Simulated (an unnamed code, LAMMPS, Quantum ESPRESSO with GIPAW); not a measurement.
# From 17O NMR to local structure in P2Si3Na8O15

The model is a phosphosilicate glass of 28 atoms, P2Si3Na8O15, relaxed by DFT. Its 17O parameters were calculated by GIPAW (PBE, shifts against liquid water), field gradients by PAW.

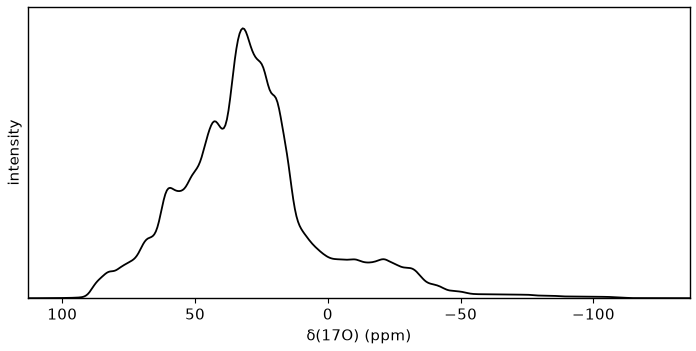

Simulated spectrum: 17O fast MAS, 11.7 T (67.6 MHz), central transition to second order, lines broadened by 4 ppm; rigid lattice, with dipolar and J couplings and satellite transitions left out. Well-separated maxima, weaker and overlapping ones left out (ppm: height): 32.1: 1.00.

| line | δ_iso (ppm) | span on the shift scale (ppm) | \|C_Q\| (MHz) | η_Q |
| --- | --- | --- | --- | --- |
| 1 | 97.3 | 84.0 | 4.93 | 0.14 |
| 2 | 91.2 | 86.6 | 7.82 | 0.27 |
| 3 | 90.4 | 65.6 | 5.83 | 0.18 |
| 4 | 89.8 | 100.1 | 7.75 | 0.04 |
| 5 | 88.4 | 83.2 | 7.25 | 0.38 |
| 6 | 79.5 | 87.6 | 5.75 | 0.24 |
| 7 | 77.7 | 78.8 | 5.68 | 0.30 |
| 8 | 76.0 | 91.8 | 5.48 | 0.02 |
| 9 | 63.6 | 55.8 | 5.10 | 0.51 |
| 10 | 53.8 | 58.4 | 3.32 | 0.50 |
| 11 | 51.4 | 76.1 | 6.21 | 0.35 |
| 12 | 49.5 | 53.5 | 2.89 | 0.27 |
| 13 | 39.6 | 66.9 | 2.80 | 0.13 |
| 14 | 35.9 | 56.4 | 2.90 | 0.11 |
| 15 | 35.9 | 68.4 | 2.97 | 0.37 |

Which structural unit stands behind each line?

In the model: non-bridging P-O: lines 1, 3, 6, 7, 8; bridging P-O-Si: lines 2, 4, 5; bridging Si-O-Si: lines 9, 11; non-bridging Si-O: lines 10, 12, 13, 14, 15. Some classes lie closer than the error of the calculation, or overlap, so these parameters alone don't settle every line.

| atom | surroundings | further | mean bond (Å) | bridge angle (°) | δ_iso (ppm) |
| --- | --- | --- | --- | --- | --- |
| O16 | non-bridging P-O | near 2 Na | 1.519 | - | 97.3 |
| O23 | bridging P-O-Si | near 2 Na | 1.653 | 146 | 91.2 |
| O22 | non-bridging P-O | near 3 Na | 1.512 | - | 90.4 |
| O26 | bridging P-O-Si | near 2 Na | 1.654 | 145 | 89.8 |
| O20 | bridging P-O-Si | near 2 Na | 1.657 | 131 | 88.4 |
| O27 | non-bridging P-O | near 4 Na | 1.543 | - | 79.5 |
| O25 | non-bridging P-O | near 3 Na | 1.515 | - | 77.7 |
| O19 | non-bridging P-O | near 3 Na | 1.539 | - | 76.0 |
| O18 | bridging Si-O-Si | near 2 Na | 1.702 | 126 | 63.6 |
| O24 | non-bridging Si-O | near 3 Na | 1.610 | - | 53.8 |
| O15 | bridging Si-O-Si | near 1 Na | 1.671 | 152 | 51.4 |
| O28 | non-bridging Si-O | near 3 Na | 1.626 | - | 49.5 |
| O17 | non-bridging Si-O | near 4 Na | 1.600 | - | 39.6 |
| O21 | non-bridging Si-O | near 3 Na | 1.641 | - | 35.9 |
| O14 | non-bridging Si-O | near 4 Na | 1.607 | - | 35.9 |

Non-bridging oxygens have smaller couplings than bridging ones (mean P_Q 4.3 against 6.9 MHz), as their bonds to the modifiers are more ionic. The shares of structural units belong to this one small cell, cooled at 50 K/ps, and are not those of a real glass. In tests on four oxide crystals this set-up gave field gradients 4 to 9 % above those of a second PAW code at oxygen, and 6 % below at Al in corundum. The k mesh (2×2×2, shifted) is coarse and was not converged for this cell. The reference line of 17O has a scatter of 5.0 ppm.

Measured cost of this study's runs, whether or not they are used above (PBE, Na8Si3P2O15, 28 atoms, k-mesh 2×2×2), on shared hosts:

| program | run | cutoff | hardware | wall time |
| --- | --- | --- | --- | --- |
| unnamed code | SCF and fields at the nuclei | 420 eV | 4 threads of Arm Neoverse V1 | 12 s |

Each time is that of one step. Some steps read the files of earlier runs, which need not all be listed here.

[Hosts, paths, dates, database ids (printed as entryN), source tags and the programs' standing remarks are cut or masked in the printed files.]

[Where a shifted k mesh is named, it is that of the shielding runs; field gradients and relaxations by the unnamed code can have run on the unshifted mesh.]

[This study's Quantum ESPRESSO runs used a patched development version (8.0dev).]
